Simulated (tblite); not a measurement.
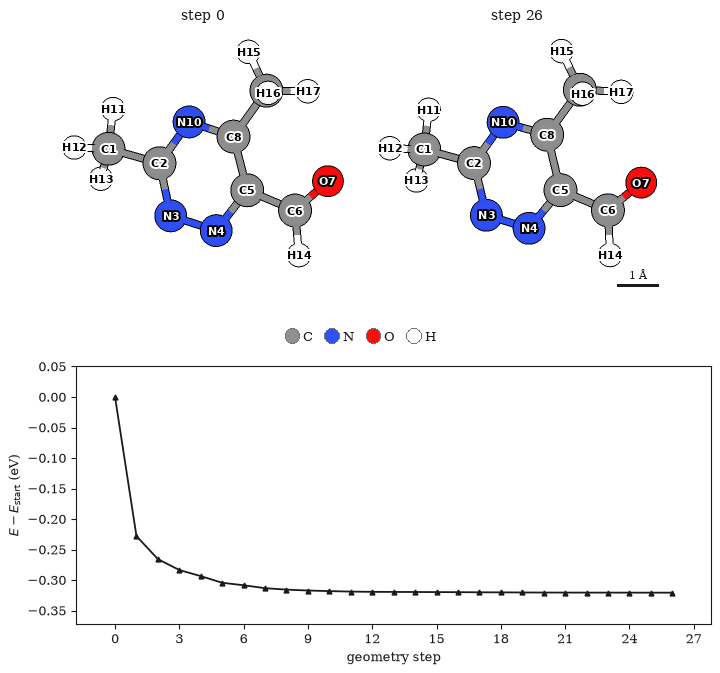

First and last geometry of a relaxation of C6H7N3O, with the history of the run. Style: ball-and-stick. Shown at a tilt.

Method: GFN2-xTB geometry optimisation, gas phase in tblite. 

Q: What do the curves and the structures tell?

A: It converged. The largest move after the best rigid fit is that of an H atom, 0.086 Å. Largest moves by element: H 0.086 Å, N 0.065 Å, C 0.050 Å, O 0.040 Å. Near-neighbour distances that change, for instance: N–N 1.374 → 1.292 Å, C–C 1.377 → 1.416 Å, C–N 1.363 → 1.330 Å, C–C 1.509 → 1.485 Å. Among the angles between lasting bonds that change: H–C–H 107.0° → 110.3°, C–C–N 121.5° → 118.4°, C–C–H 114.8° → 111.9°. The energy falls by 0.321 eV in 26 geometry steps. The run took 0.14 s on 1 thread of Arm Neoverse V2, on a shared host.

| step | E − E(0), eV |
| --- | --- |
| 0 | 0.0000 |
| 1 | -0.2279 |
| 2 | -0.2657 |
| 3 | -0.2835 |
| 4 | -0.2935 |
| 5 | -0.3044 |
| 6 | -0.3084 |
| 7 | -0.3132 |
| 8 | -0.3156 |
| 9 | -0.3171 |
| 10 | -0.3180 |
| 11 | -0.3188 |
| 12 | -0.3192 |
| 13 | -0.3194 |
| 14 | -0.3195 |
| 15 | -0.3197 |
| 16 | -0.3198 |
| 17 | -0.3200 |
| 18 | -0.3201 |
| 19 | -0.3203 |
| 20 | -0.3204 |
| 21 | -0.3205 |
| 22 | -0.3205 |
| 23 | -0.3205 |
| 24 | -0.3206 |
| 25 | -0.3206 |
| 26 | -0.3206 |
